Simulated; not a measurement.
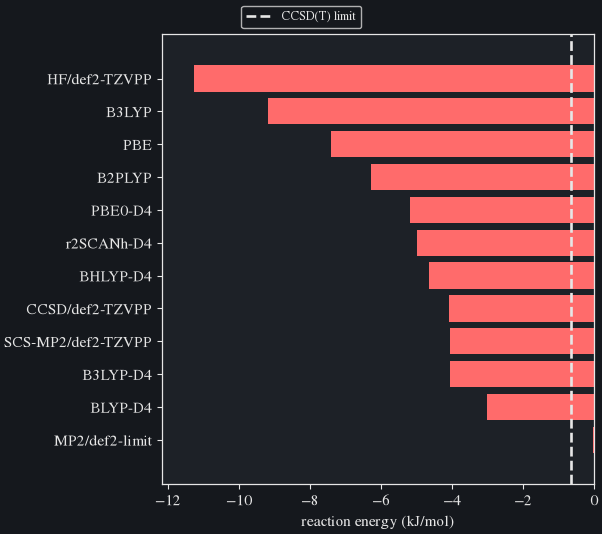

Electronic reaction energy of CH₃BrClInO (C[O][In]([Cl])[Br]) + H₂O (O) → InHOBrCl ([OH][In]([Cl])[Br]) + CH₄O (CO) (SMILES in brackets) at several levels (functionals in def2-TZVPP unless a basis is named), isolated molecules at PBE0-D4 triple-zeta geometries, minima by their frequencies, no zero-point or thermal terms. The line is frozen-core CCSD(T) at the basis limit (MP2 extrapolated from triple and quadruple zeta, plus CCSD(T) less MP2 in a smaller set). B2PLYP holds a correlation term that converges slowly with the basis, so part of the distance to the limit is basis error. No dispersion term is added to B3LYP, PBE and B2PLYP. The distance of CCSD/def2-TZVPP and SCS-MP2/def2-TZVPP to the limit includes basis error. Core potentials past Kr.

> Which level comes closest to the line (CCSD(T) limit), and which misses most?

Closest MP2/def2-limit (0.0 kJ/mol), against −0.7 kJ/mol; farthest HF/def2-TZVPP (−11.3 kJ/mol).

> What range do the values span, the line included?

From −11.3 kJ/mol (HF/def2-TZVPP) to 0.0 kJ/mol (MP2/def2-limit).

Caveats: no scalar relativity up to krypton; outer-core shells are correlated without core-valence functions, which makes the correlated values less sure; spin-orbit coupling is left out, and with In it can shift these values; one conformer of each flexible molecule.
